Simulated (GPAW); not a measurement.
# Where the electrons go in KTaO₃

KTaO₃ (space group Pm3̄m, No. 221), a = 4.030 Å. Plotted is the PBE density from GPAW (a 550 eV cutoff and 5 × 5 × 5 k-points) minus the superposed densities of free spherical atoms, in a plane that holds the shortest Ta–O distance. The cell and the atoms were relaxed with PBE first. Orange marks more electrons than in the free atoms, purple fewer; grey discs hide the 0.65 Å about each nucleus in or near the plane.

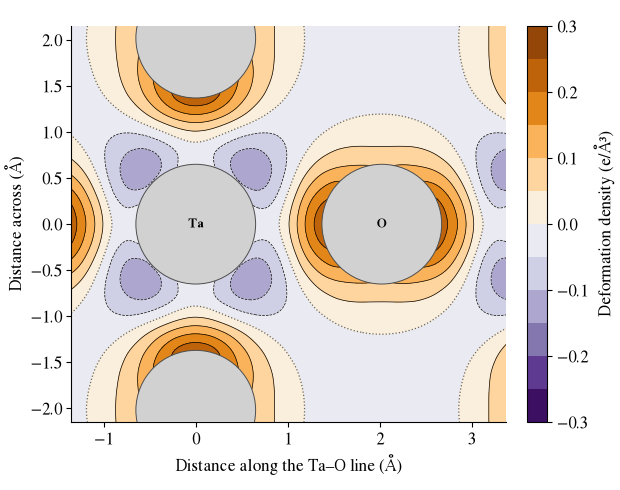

Ta and O are 2.02 Å apart. Halfway between them the deformation density is 0.049 e/Å³. Counted over the region closer to an atom than to any other, the charges are O −0.32 e, K +0.26 e and Ta +0.69 e (positive where electrons were lost). In the whole cell, more than half an ångström from the nuclei, the deformation density runs from −0.179 to 0.281 e/Å³.

Values given without a source come from calculations.

Cost of the run (GPAW, SCF and density, PBE, KTaO3, 5 atoms, k-mesh 5×5×5, cutoff 550 eV): 7.9 s of wall time on 4 MPI ranks of Arm Neoverse V2, shared host.
